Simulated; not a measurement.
# Ionisation energy of tetragonal PbO bilayer

Tetragonal PbO bilayer between vacuum on both sides (PBE-D3(BJ), 12 × 12 k-points in the plane). The curve is the electrostatic potential energy of an electron, averaged over planes parallel to the surface; zero is the valence edge.

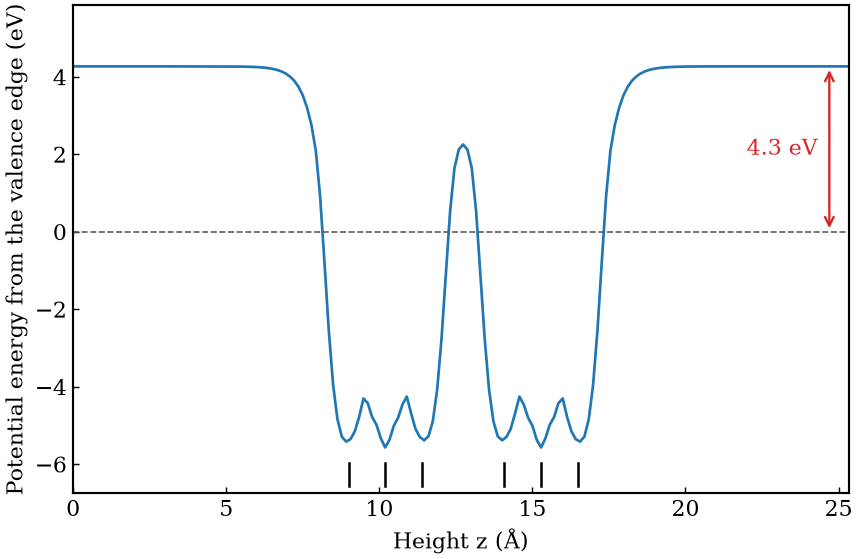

Away from the layers the potential is flat, and its height above the valence edge is the ionisation energy: 4.3 eV on both faces. The ticks at the foot mark the six atomic layers, 7.5 Å from the first to the last. Near the atoms the curve depends on how their cores are smoothed; only its flat parts count here. PBE puts the valence edge too high as a rule, so measured ionisation energies tend to be larger. Whether such a sheet can be made isn't tested here.

Unless a measurement is named, the values are calculated.

Measured cost: 35 s on 4 threads of Intel Xeon 6975P-C (Granite Rapids), shared host (SCF, bands and DOS, PBE-D3(BJ), PbO, 8 atoms, k-mesh 12×12×1, cutoff 420 eV).
